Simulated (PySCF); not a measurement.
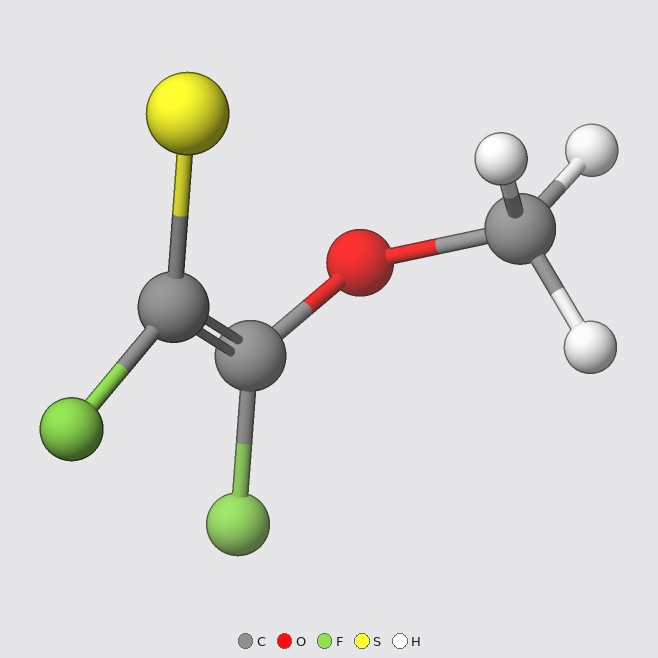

The species has charge −1 and is a spin singlet. Geometry: an end point of a reaction path computed with GFN2-xTB. Method: PBE0/pcSseg-1, gas phase (PySCF 2.14.0).

> Give the HOMO energy (Kohn–Sham orbital) at this level.

−0.23 eV.

Cost: the PBE0/pcSseg-1 NMR shielding run behind this (10 atoms in its input) took 19 s of wall time on one thread (processor not recorded).
